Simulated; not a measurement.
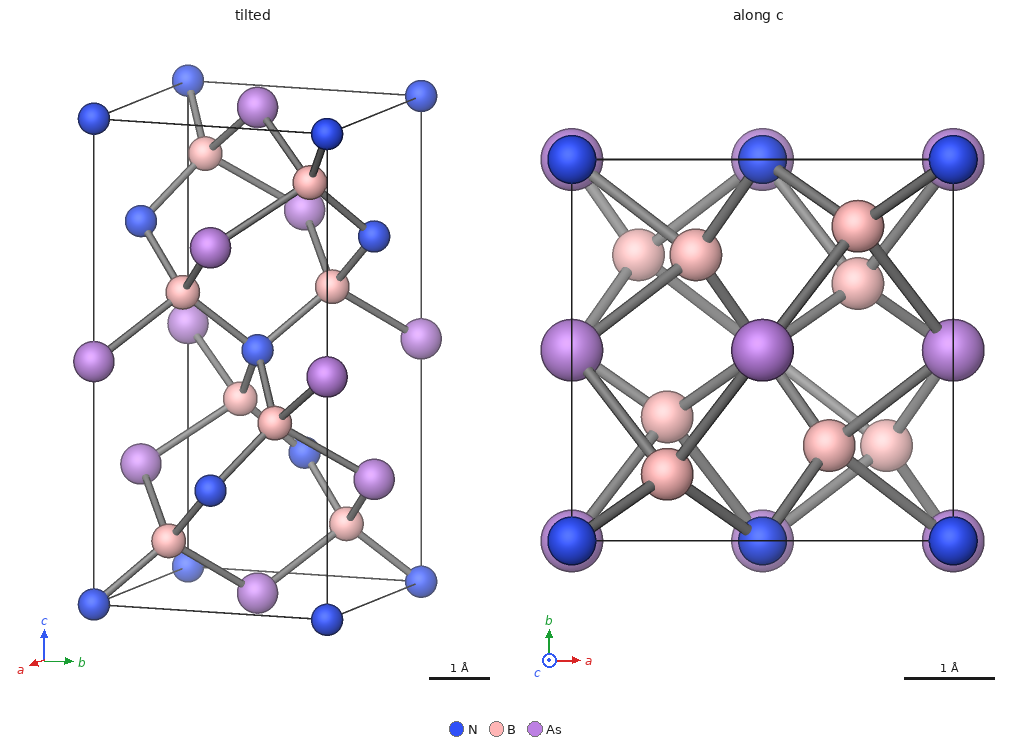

Ball-and-stick drawing of the structure, looking slightly off an axis and along the c axis. The edges of the conventional unit cell are marked.

B₂AsN, chalcopyrite, space group I-42d (No. 122), a = 4.242 Å, b = 4.242 Å, c = 8.307 Å, α = 90.00°, β = 90.00°, γ = 90.00°. Its origin is a structure type filled with these elements by a generator (whether the compound takes this form wasn't checked). Earlier steps of the study, as a rule a relaxation of our own, may have changed the cell and positions, so they can lie some per cent off the listed ones. A calculation with the program used it as input.

This one geometry was computed with an electronic-structure code (DFT, plane waves, PAW) at five levels of theory: HSE06, r2SCAN, PBE0, PBE and PBE with spin-orbit coupling. It was relaxed beforehand with r2SCAN.

Which level gives the highest pressure at this volume, and what does that say about its equilibrium volume?

Answer. Highest: PBE (2.3 GPa) and PBE with spin-orbit coupling (2.3 GPa), which points to the largest equilibrium volume. Lowest, with the smallest volume: HSE06 (-2.9 GPa) and PBE0 (-2.9 GPa). Levels within 0.5 GPa of each other can't be told apart.

How does the band gap change with the level of theory?

Answer. PBE with spin-orbit coupling: a gap of 2.03 eV, indirect; PBE: a gap of 2.08 eV, indirect; r2SCAN: a gap of 2.41 eV, indirect; HSE06: a gap of 2.97 eV, indirect; PBE0: a gap of 3.68 eV, indirect.

Collect the results in a table.

Answer.
| level | cutoff (eV) | k-mesh of the run's cell | gap (eV) | pressure (GPa) |
| --- | --- | --- | --- | --- |
| HSE06 | 420 | 6×6×6 | 2.97 | -2.9 |
| r2SCAN | 500 | 8×8×8 | 2.41 | 0.0 |
| PBE0 | 420 | 6×6×6 | 3.68 | -2.9 |
| PBE | 420 | 8×8×8 | 2.08 | 2.3 |
| PBE with spin-orbit coupling | 420 | 8×8×8 | 2.03 | 2.3 |

Gaps are taken on the k-mesh, the band path or extra points of each run.

Timing: 5 timed runs behind this (inputs of 8 atoms) took 6.2 s to 2.1 min of wall time each (median 24 s), on 4 threads of Arm Neoverse V2. Among them: PBE band structure, 6.2 s; r2SCAN single point, 8.6 s; HSE06 single point, 2.1 min; PBE0 single point, 2.1 min. Launch command: `dft run input.yaml --threads 4 --pin off --max-ram 6451MiB --backend cpu --events-out ev --progress --plain --runs-dir out`. Each time covers all that its run computed. The hosts were shared, and the program was a development build.
